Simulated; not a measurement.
# Into the molecule: oligoyne with two units, direct metal-carbon ends, between Ni electrodes

The density of states of oligoyne with two units, direct metal-carbon ends, between Ni electrodes, layer by layer along the current (PBE). Dotted lines bound the molecule, the dashed one is the Fermi level; the scale's end colour stands for higher values too.

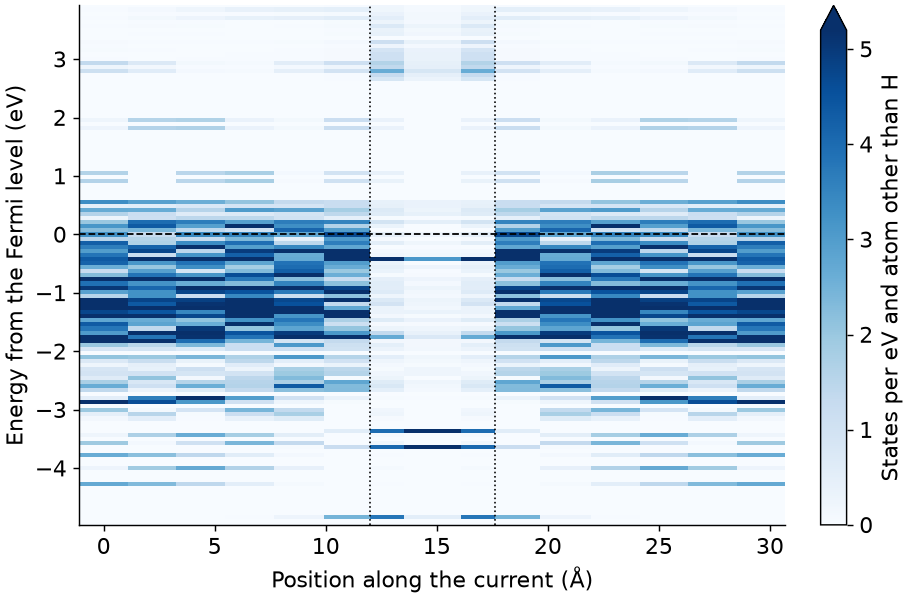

Within 0.15 eV of the Fermi level the electrodes' full layers have 2.3 to 3.2 states per eV and atom. In the molecule's layers it is 0.10 to 0.29, counted for each atom other than hydrogen. How many electrons get through, the map alone doesn't tell. Semilocal functionals put a molecule's levels too close to the Fermi level, which as a rule makes such junctions conduct too well.

Unless a measurement is named, the values are calculated.

Cost of the run (SCF, transmission and DOS, PBE, spin-polarised, Ni3C, 16 atoms, k-mesh 1×1×3, cutoff 420 eV): 88 s of wall time on 8 threads of Arm Neoverse V2, shared host.
